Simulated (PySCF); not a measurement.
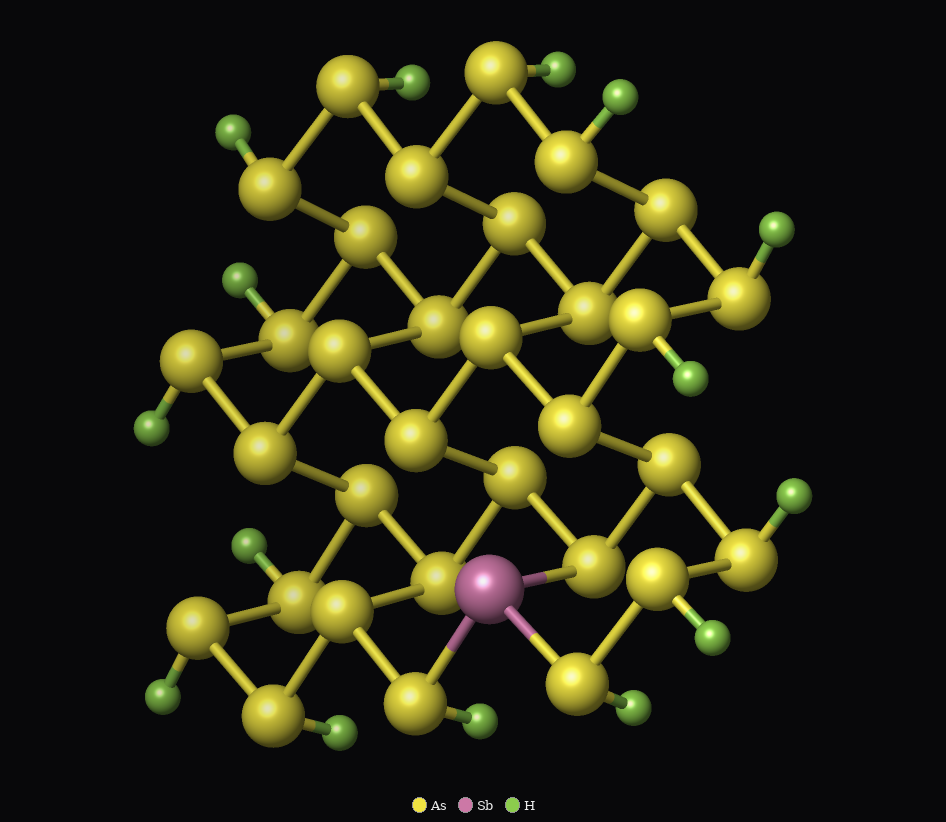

Computed geometry: GFN1-xTB optimisation. No frequency run is at hand to confirm it as a minimum. Method: PBE/def2-SVP, gas phase, core potentials on Sb (PySCF 2.14.0). Excitations: vertical, linear response.

What does the calculation give?

The species is As32H15Sb (`[AsH]1[AsH][As]2[AsH][Sb]3[AsH][AsH][AsH][As]4[As]5[AsH][AsH][As]6[AsH][AsH][As]7[AsH][AsH][As]8[AsH][AsH][As]9[As]([AsH]1)[As]2[As]([As]1[As]9[As]8[As]7[As]6[As]51)[As]43`).
- dipole moment: 0.98 D
- HOMO energy (Kohn–Sham orbital): −4.79 eV
- LUMO energy (Kohn–Sham orbital): −3.21 eV
- HOMO–LUMO gap: 1.57 eV
- mean static polarisability: 1072.2 bohr³
- lowest vertical singlet excitation: 1.65 eV
- its oscillator strength: 0.010

The geometry is semi-empirical. Around As, Sb such bond lengths and angles can be off by a tenth of an ångström or more and by several degrees, and values that hang on the shape move with them.

Run time: the TDDFT PBE/def2-SVP run behind this (48 atoms in its input) took 1.7 min (wall time) on 8 threads of Intel Xeon 6975P-C, with a peak memory of 6 GiB. The host was shared with other jobs, which can slow a run.
